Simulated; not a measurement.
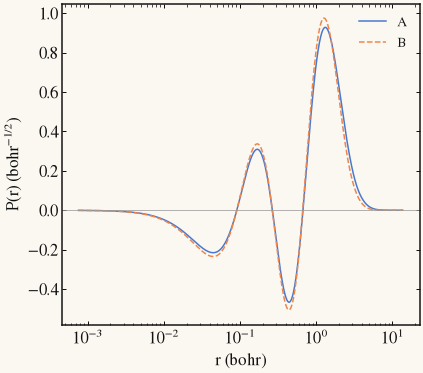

Atomic dysprosium (Dy) was computed in two configurations: [Xe] 4f10 6s2; [Xe] 4f8 6s2 6p2. Method: scalar-relativistic Kohn-Sham, r2SCAN, spin-unpolarised, spherical densities, finite nucleus; computed with the in-house radial solver.

The plot shows P(r) = r R(r) of the 5p orbital in both runs (large components where relativistic).

Which curve belongs to which run?

A is [Xe] 4f10 6s2 (⟨r⟩ = 1.54 bohr, eigenvalue −26.3 eV); B is [Xe] 4f8 6s2 6p2 (⟨r⟩ = 1.44 bohr, eigenvalue −39.2 eV). The orbital is smaller where the other electrons screen the nucleus less.

Time and hardware: of two timed runs behind this, the shorter needed 0.13 s of wall time and the longer 0.14 s, on one thread (processor not recorded).
